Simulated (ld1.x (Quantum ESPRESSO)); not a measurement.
**An ultrasoft potential for hafnium, from input to tests**

Aim: build the potential from the settings below, then test how well it stands in for the atom: other configurations, scattering, ghost states and the plane-wave cutoff that it needs.

Method: ld1.x (Quantum ESPRESSO) 7.5, PBE, scalar-relativistic.

**1. Settings**

Typed settings, in words:

```
element                 : hafnium (Hf, Z = 72)
type                    : ultrasoft
frozen core             : [Kr] 4d10 4f14
valence charge          : 12
reference configuration : 5s2 5p6 5d2 6s2 6p0
partial waves           : 5s (bound): rcut 1.50, rcutus 1.75 bohr; 6s (bound): rcut 1.50, rcutus 1.75 bohr; 5p (bound): rcut 2.00, rcutus 2.35 bohr; 6p (bound, empty): rcut 2.00, rcutus 2.35 bohr; 5d (bound): rcut 2.40, rcutus 2.95 bohr; 5d channel at 0.4 Ry: rcut 2.40, rcutus 2.95 bohr
local potential         : all-electron potential smoothed inside 2.05 bohr (lloc = -1)
core correction         : not asked for
augmentation charge     : PSQ, inside the norm-conserving radii
```

The nodes and maxima of the atom's own shells, from an earlier all-electron run, set the scale for the radii.

All-electron outer shells of the reference configuration (PBE, scalar-relativistic, ld1.x):

```tsv
shell	level (eV)	outermost node (bohr)	outermost maximum (bohr)
4d	-206.67	0.23	0.47
5s	-67.02	0.55	1.01
5p	-35.57	0.60	1.16
4f	-16.83	–	0.45
6s	-5.11	1.37	2.89
5d	-2.69	0.67	1.69
6p	-1.40	1.66	4.05
```

**2. The generation run**

Input file Hf.in:

```
 &input
   title='Hf', zed=72., rel=1, dft='PBE', iswitch=3,
   config='[Xe] 4f14 5d2 6s2 6p0',
   nld=3, rlderiv=3.20, eminld=-7.0, emaxld=5.0, deld=0.02
 /
 &inputp
   pseudotype=3, tm=.true., lloc=-1, rcloc=2.05,
   nlcc=.false.,
   which_augfun='PSQ', rmatch_augfun_nc=.true.,
   file_pseudopw='Hf.UPF', file_wfcaegen='ae.wfc', file_wfcncgen='nc.wfc', file_beta='beta', file_chi='chi', file_wfcusgen='us.wfc'
 /
6
5S  1  0   2.00   0.00  1.50  1.75  0.0
6S  2  0   2.00   0.00  1.50  1.75  0.0
5P  2  1   6.00   0.00  2.00  2.35  0.0
6P  3  1   0.00   0.00  2.00  2.35  0.0
5D  3  2   2.00   0.00  2.40  2.95  0.0
5D  3  2   0.00   0.40  2.40  2.95  0.0
 &test
   configts(1)='5s2 5p6 5d2 6s2 6p0'
 /
```

On the command line:

```console
$ ld1.x < Hf.in > Hf.out
```

What the program wrote to Hf.out (without the banner and most projector matrices):

```text
     Program LD1 v.7.5
     --------------------------- All-electron run ----------------------------

     Hf
     scalar relativistic calculation

     atomic number is 72.00
     dft =PBE   lsd =0 sic =0 latt =0  beta=0.20 tr2=1.0E-14
     Exchange-correlation= PBE
                           (   1   4   3   4   0   0   0)
     mesh =1271 r(mesh) =  99.31870 a.u. xmin = -7.00 dx = 0.01250
     1 Ry =  13.60569312 eV, c = 137.03599908

     n l     nl                  e(Ry)          e(Ha)          e(eV)
     1 0     1S 1( 2.00)     -4798.6110     -2399.3055    -65288.4286
     2 0     2S 1( 2.00)      -820.6457      -410.3228    -11165.4529
     2 1     2P 1( 6.00)      -720.5158      -360.2579     -9803.1172
     3 0     3S 1( 2.00)      -186.9869       -93.4935     -2544.0869
     3 1     3P 1( 6.00)      -157.0786       -78.5393     -2137.1631
     4 0     4S 1( 2.00)       -37.6716       -18.8358      -512.5485
     4 1     4P 1( 6.00)       -27.8617       -13.9309      -379.0778
     3 2     3D 1(10.00)      -121.7032       -60.8516     -1655.8558
     5 0     5S 1( 2.00)        -4.9256        -2.4628       -67.0155
     5 1     5P 1( 6.00)        -2.6146        -1.3073       -35.5735
     4 2     4D 1(10.00)       -15.1900        -7.5950      -206.6705
     4 3     4F 1(14.00)        -1.2373        -0.6187       -16.8347
     5 2     5D 1( 2.00)        -0.1976        -0.0988        -2.6887
     6 0     6S 1( 2.00)        -0.3754        -0.1877        -5.1082
     6 1     6P 1( 0.00)        -0.1026        -0.0513        -1.3962

     final scf error:  9.5E-15 reached in  28 iterations

     Etot =  -30156.442974 Ry,  -15078.221487 Ha, -410299.308785 eV

     Ekin =   33046.727666 Ry,   16523.363833 Ha,  449623.635342 eV
     Encl =  -74400.522534 Ry,  -37200.261267 Ha,-1012270.677782 eV
     Eh   =   11812.508265 Ry,    5906.254132 Ha,  160717.362466 eV
     Exc  =    -615.156371 Ry,    -307.578186 Ha,   -8369.628810 eV

     normalization and overlap integrals

     s(1S/1S) =  1.000000  <r> =   0.0190  <r2> =    0.0005  r(max) =   0.0120
     s(2S/2S) =  1.000000  <r> =   0.0804  <r2> =    0.0076  r(max) =   0.0679
     s(2P/2P) =  1.000000  <r> =   0.0717  <r2> =    0.0063  r(max) =   0.0556
     s(3S/3S) =  1.000000  <r> =   0.2086  <r2> =    0.0498  r(max) =   0.1917
     s(3P/3P) =  1.000000  <r> =   0.2085  <r2> =    0.0504  r(max) =   0.1893
     s(4S/4S) =  1.000000  <r> =   0.4682  <r2> =    0.2475  r(max) =   0.4375
     s(4P/4P) =  1.000000  <r> =   0.4976  <r2> =    0.2818  r(max) =   0.4599
     s(3D/3D) =  1.000000  <r> =   0.1890  <r2> =    0.0419  r(max) =   0.1550
     s(5S/5S) =  1.000000  <r> =   1.1348  <r2> =    1.4495  r(max) =   1.0109
     s(5P/5P) =  1.000000  <r> =   1.3423  <r2> =    2.0507  r(max) =   1.1599
     s(4D/4D) =  1.000000  <r> =   0.5352  <r2> =    0.3323  r(max) =   0.4716
     s(4F/4F) =  1.000000  <r> =   0.6773  <r2> =    0.5953  r(max) =   0.4542
     s(5D/5D) =  1.000000  <r> =   2.5139  <r2> =    7.9530  r(max) =   1.6876
     s(6S/6S) =  1.000000  <r> =   3.4500  <r2> =   13.5887  r(max) =   2.8888
     s(6P/6P) =  1.000000  <r> =   5.1293  <r2> =   30.7367  r(max) =   4.0484

     ------------------------ End of All-electron run ------------------------

     --------------------- Generating US pseudopotential ---------------------

      Generating local potential from pseudized AE potential:
      Matching radius rcloc =   2.0500

      Local pseudo, rcloc= 2.061 Estimated cut-off energy=     5.89 Ry
      Wfc-us  5S rcutus= 1.730  Estimated cut-off energy=    18.17 Ry
      Wfc-us  6S rcutus= 1.730  Estimated cut-off energy=    36.04 Ry
      Wfc-us  5P rcutus= 2.336  Estimated cut-off energy=    15.90 Ry
      Wfc-us  6P rcutus= 2.336  Estimated cut-off energy=    29.75 Ry
      Wfc-us  5D rcutus= 2.925  Estimated cut-off energy=    13.48 Ry
      Wfc-us  5D rcutus= 2.925  Estimated cut-off energy=    20.42 Ry

     Q pseudized with Bessel functions
     Expected ecutrho=     159.6734 due to l1=  0   l2=  2

     ------------------- End of pseudopotential generation -------------------

     [... the all-electron block is printed once more ...]


     Computing logarithmic derivative in   3.21267
     Computing logarithmic derivative in   3.21267
     Computing the partial wave expansion
     R is outside the sphere for l=    0 j= 0.00
     R is outside the sphere for l=    0 j= 0.00
     R is outside the sphere for l=    1 j= 0.00
     R is outside the sphere for l=    1 j= 0.00
     R is outside the sphere for l=    2 j= 0.00
     R is outside the sphere for l=    2 j= 0.00

     ---------------------- Testing the pseudopotential ----------------------

     Hf
     scalar relativistic calculation

     atomic number is 72.00   valence charge is 12.00
     dft =PBE   lsd =0 sic =0 latt =0  beta=0.20 tr2=1.0E-14
     mesh =1271 r(mesh) =  99.31870 xmin = -7.00 dx = 0.01250

     n l     nl             e AE (Ry)        e PS (Ry)    De AE-PS (Ry)
     1 0     5S   1( 2.00)       -4.92555       -4.92540       -0.00015
     2 1     5P   1( 6.00)       -2.61460       -2.61452       -0.00009
     3 2     5D   1( 2.00)       -0.19761       -0.19760       -0.00002
     2 0     6S   1( 2.00)       -0.37544       -0.37544       -0.00000
     3 1     6P   1( 0.00)       -0.10262       -0.10261       -0.00001

     eps = 7.3E-15  iter =  9

     Etot =  -30156.442974 Ry,  -15078.221487 Ha, -410299.308785 eV
     Etotps =   -98.909616 Ry,     -49.454808 Ha,   -1345.733877 eV

     Ekin =      24.259891 Ry,      12.129945 Ha,     330.072630 eV
     Encl =    -189.230433 Ry,     -94.615217 Ha,   -2574.611207 eV
     Ehrt =      75.652730 Ry,      37.826365 Ha,    1029.307834 eV
     Ecxc =     -11.448283 Ry,      -5.724141 Ha,    -155.761821 eV
     Epseu=       1.856479 Ry,       0.928240 Ha,      25.258687 eV

     ---------------------- End of pseudopotential test ----------------------
```

Wall time 3.2 s (1 thread of Neoverse-V2, shared host). (Generation and the later configuration tests together.)

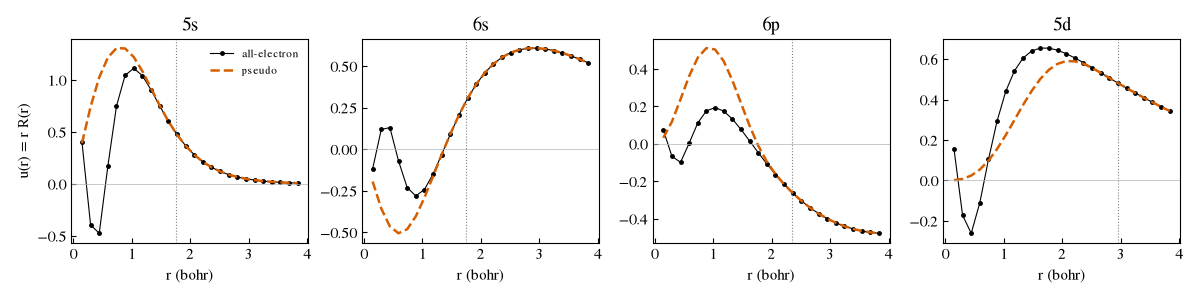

Bound waves of the atom and their pseudo partners (5s, 6s, 6p, 5d), with the matching radii dotted. The curves join 26 sampled radii, too few to resolve the innermost nodes.

(Continued in part 2 of 2.)
